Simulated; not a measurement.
# Electron bands of Ga₂Se₃

A single layer of Ga₂Se₃ with a hexagonal cell, 6.3 Å from its lowest to its highest nuclei; a = 3.842 Å in the plane. The bands below were calculated with the PBE functional (a plane-wave cutoff of 420 eV and 6 × 6 × 1 k-points). Dots are the computed points. Zero is the top of the valence band.

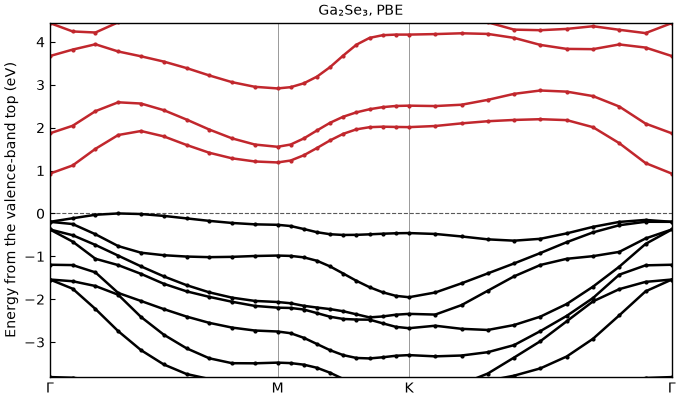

Along this path the valence-band top lies between Γ and M (about 30 % of the way from Γ) and the conduction-band bottom at Γ. That makes an indirect gap of 0.93 eV. Vertical transitions start at 1.12 eV, at Γ. Gaps from PBE tend to fall short of measured ones, often by a third or more. The run leaves out spin–orbit coupling, which splits some of these bands by up to a few tenths of an eV.

| point | highest filled (eV) | lowest empty (eV) | difference (eV) |
| --- | --- | --- | --- |
| Γ | −0.20 | 0.93 | 1.12 |
| M | −0.27 | 1.19 | 1.45 |
| K | −0.46 | 2.01 | 2.47 |

Cost of the run (SCF and bands, PBE, Ga2Se3, 5 atoms, k-mesh 6×6×1, cutoff 420 eV): 11 s of wall time on 4 threads of Arm Neoverse V1, shared host.
